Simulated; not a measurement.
# MoSO and MoSeS: how the bands change down the column

MoSO and MoSeS in single layers of one structure, both computed with PBE and spin–orbit coupling. They differ in one element alone, O and Se, which stand in one column of the periodic table. Each panel has its zero at its own valence-band top.

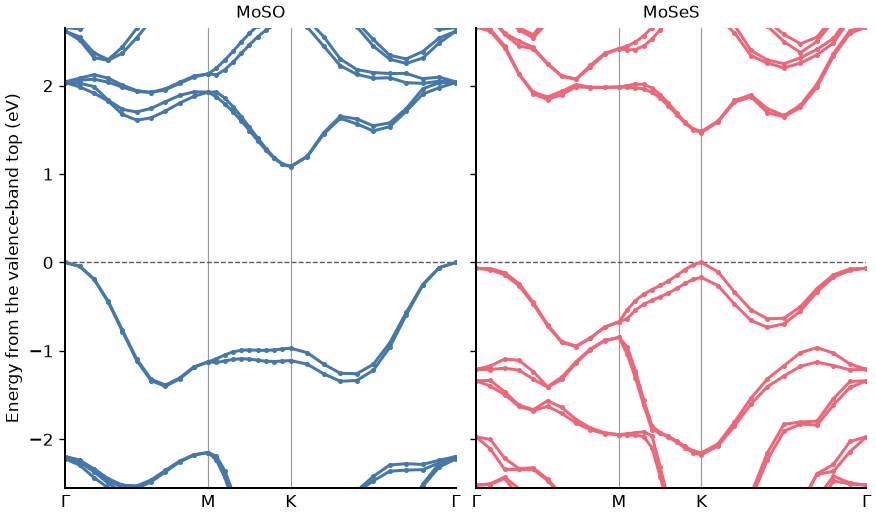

| compound | a (Å) | gap on the path (eV) | kind | valence top | conduction bottom |
| --- | --- | --- | --- | --- | --- |
| MoSO | 3.00 | 1.08 | indirect | Γ | K |
| MoSeS | 3.25 | 1.47 | direct | K | K |

From MoSO to MoSeS the gap rises, from 1.08 to 1.47 eV. MoSO is indirect and MoSeS is direct. Spin–orbit coupling is included.

What the underlying runs cost (SCF and bands, PBE, spin-orbit, 3 atoms, k-mesh 9×9×1, cutoff 420 eV), on shared hosts:

| formula | hardware | wall time |
| --- | --- | --- |
| MoSO | 4 threads of Arm Neoverse V2 | 17 s |
| MoSeS | 4 threads of Arm Neoverse V1 | 30 s |
